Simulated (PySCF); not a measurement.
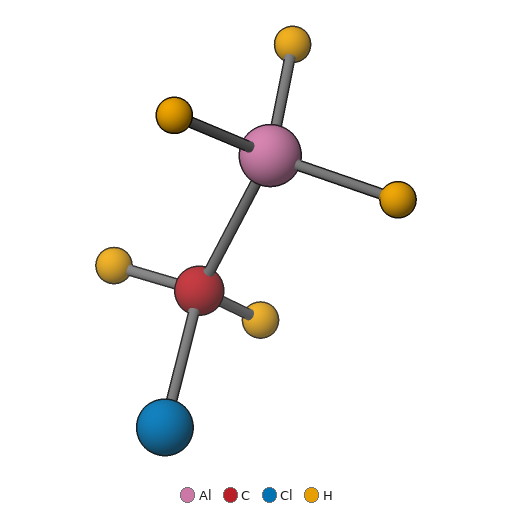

State: charge −1, singlet. The computed structure is the end point of a PBE0-D3(BJ)/def2-SVP optimisation. No frequency run is at hand to confirm it as a minimum. Properties computed with B3LYP/def2-SVPD, gas phase (PySCF 2.14.0).

Computed properties:

The species is CH5AlCl(-) (`[AlH3-][CH2]Cl`).
- HOMO energy (Kohn–Sham orbital): −2.38 eV
- mean static polarisability: 76.9 bohr³

The TDDFT B3LYP/def2-SVPD run behind this (8 atoms in its input) took 33 s (wall time) on one thread (processor not recorded).
